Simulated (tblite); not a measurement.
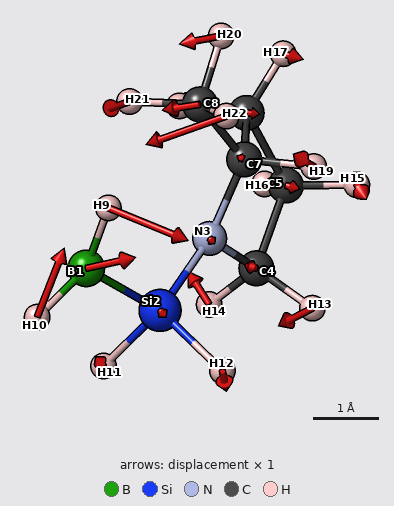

A relaxation of C5H14BNSi. The starting structure is drawn; red arrows show the displacements, at their true length. The two geometries are superimposed by the best rigid fit.

The picture is a ball-and-stick view, seen from a free direction.

Level of theory: tblite 0.8.0, GFN2-xTB geometry optimisation, gas phase. 

Q: Atoms of which element are displaced furthest, and by how much?

A: Hydrogen: up to 1.45 Å, against 0.88 Å for boron.

Q: Describe the change and its energy.

A: Over 242 geometry steps the energy falls by 0.873 eV. The atom that moves furthest after the best rigid fit is an H atom (1.45 Å). Largest moves by element: H 1.45 Å, B 0.88 Å, C 0.67 Å, Si 0.18 Å, N 0.14 Å. Some distances before and after: C–N 1.395 → 1.451 Å, B–Si 1.902 → 1.957 Å, C–C 1.473 → 1.522 Å, C–H 1.130 → 1.088 Å. Among the angles between lasting bonds that change: B–Si–H 105.1° → 117.3°, B–Si–N 118.7° → 107.2°, N–C–C 121.4° → 111.9°. Among other motions, torsion angles change about B–Si by about 45°, C–N by about 30°, C–C by about 25°. Cost: 3.6 s on 1 thread of Arm Neoverse N1, with other jobs on the host.
